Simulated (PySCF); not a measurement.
## Run report: H₂, geometry relaxation

- system: H₂
- method: RKS PBE0-D4/def2-TZVP, density fitting (PySCF 2.14.0)

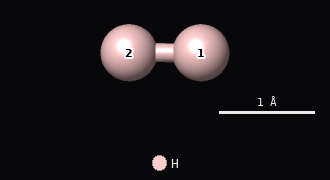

The structure as given in the input (ball-and-stick view, seen on its broad side; atoms are numbered from 1 in the order of the input).

Input file
```python
import json, numpy as np
from pyscf import gto, scf, dft, mp, cc
EV, BOHR = 27.211386245988, 0.529177210903
mol = gto.M(atom="""
H 0.453834 0.566620 -1.364775
H 0.822957 -0.090323 -1.285986
""", basis="def2-tzvp", charge=0, spin=0, max_memory=8670, verbose=0)
def mean_field(mol, dm=None):
    mf = dft.RKS(mol, xc="pbe0").density_fit()
    mf.conv_tol = 1e-9; mf.grids.level = 4
    mf.kernel(dm0=dm)
    if not mf.converged: mf = mf.newton().run(mf.mo_coeff, mf.mo_occ)
    assert mf.converged
    return mf
def d4(mol):
    from pyscf.dispersion.dftd4 import DFTD4Dispersion
    real = gto.M(atom=[(mol.atom_pure_symbol(i), mol.atom_coord(i)) for i in range(2)], unit='B', charge=mol.charge, spin=None, basis='def2-svp', verbose=0)
    r = DFTD4Dispersion(real, xc="pbe0", atm=True).get_dispersion(grad=True); return r["energy"], r["gradient"]
def energy_and_gradient(mol, dm=None):
    mf = mean_field(mol, dm); e, g = d4(mol)
    return mf, (mf.e_tot + e) * EV, (mf.nuc_grad_method().kernel()[:2] + g) * EV / BOHR
out = {}
# rational-function steps on a BFGS-updated Hessian; the first Hessian (eV/A^2) comes from GFN2-xTB
H = np.load("h0.npy"); x = mol.atom_coords(unit="A").ravel(); dm = old = None; trust = 0.2; steps = []
for it in range(90):
    mol.set_geom_(x.reshape(-1, 3), unit="A"); mf, e, g = energy_and_gradient(mol, dm); g = g.ravel(); dm = mf.make_rdm1()
    print(f"relax step {it + 1}: E = {e:.6f} eV, largest force component {abs(g).max():.4f} eV/A", flush=True); steps.append([e, x.reshape(-1, 3).tolist(), (-g).reshape(-1, 3).tolist()])
    if abs(g).max() < 0.008: out['converged'] = True; break
    if old is not None:
        s, z = x - old[0], g - old[1]
        if s @ z > 1e-8: H = H + np.outer(z, z) / (s @ z) - np.outer(H @ s, H @ s) / (s @ H @ s)
        trust = max(0.03, trust / 2) if e > old[2] + 1e-4 else min(0.35, trust * 1.3)
    w, V = np.linalg.eigh(H); w = np.maximum(abs(w), 0.08); f = V.T @ g; M = np.diag(np.append(w, 0.0)); M[-1, :-1] = M[:-1, -1] = f
    dx = V @ (-f / (w - np.linalg.eigvalsh(M)[0])); big = np.linalg.norm(dx.reshape(-1, 3), axis=1).max(); dx *= min(1, trust / big)
    old = (x, g, e); x = x + dx
out.update(energy=e, forces=steps[-1][2], positions=steps[-1][1], steps=steps)
out['s2'] = mf.spin_square()[0]; out['nelec'] = mol.nelec
print(f"Total energy {out['energy']:.6f} eV, <S^2> {out['s2']:.4f}")
json.dump(out, open("out.json", "w"), default=float)
```

Hardware: 4 threads of AMD EPYC, 31 GiB of memory available, shared host.

Launch command:
```bash
OMP_NUM_THREADS=4 python run.py
```

Output
```
relax step 1: E = -31.788425 eV, largest force component 0.3502 eV/A
relax step 2: E = -31.790727 eV, largest force component 0.0629 eV/A
relax step 3: E = -31.790799 eV, largest force component 0.0023 eV/A
```

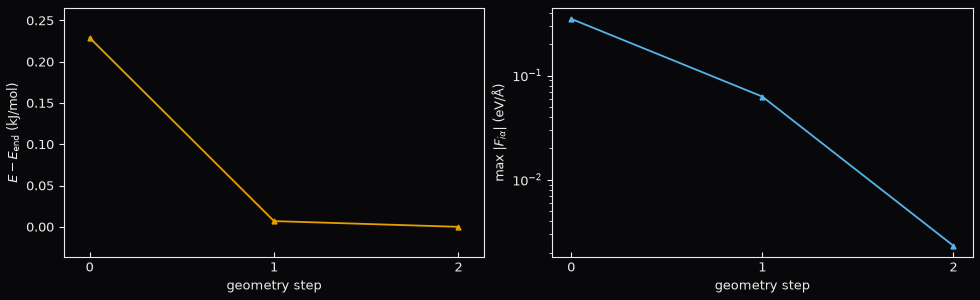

Progress of the relaxation, step by step (the first geometry is step 0 here and step 1 in the log). Over 2 geometry steps the energy falls by 0.23 kJ/mol. Largest force component: 0.35 eV/Å at the start, 0.0023 eV/Å at the end. The largest moves after the best rigid fit, 0.006 Å, are those of H1 and H2. Among the contacts that change: H1–H2 0.758 → 0.746 Å. (Atoms are counted from 1 in the order of the input.)

```
Total energy -31.790799 eV, <S^2> 0.0000
```

Trajectory as extended XYZ (Å, eV, eV/Å), 3 frames, from step=1 to step=3
```
2
Properties=species:S:1:pos:R:3:forces:R:3 step=1 energy=-31.78843
H     0.4538    0.5666   -1.3648    0.1968  -0.3502   0.0420
H     0.8230   -0.0903   -1.2860   -0.1968   0.3502  -0.0420
2
Properties=species:S:1:pos:R:3:forces:R:3 step=2 energy=-31.79073
H     0.4572    0.5607   -1.3641   -0.0353   0.0629  -0.0075
H     0.8196   -0.0844   -1.2867    0.0353  -0.0629   0.0075
2
Properties=species:S:1:pos:R:3:forces:R:3 step=3 energy=-31.79080
H     0.4566    0.5616   -1.3642    0.0013  -0.0023   0.0003
H     0.8201   -0.0853   -1.2866   -0.0013   0.0023  -0.0003
```

Results in brief

- outcome: converged
- total energy: −31.7908 eV
- largest force (length of the vector) at the end: 0.003 eV/Å
- wall time: 0.6 s (CPU time 1 s)
- peak memory: 0.17 GiB
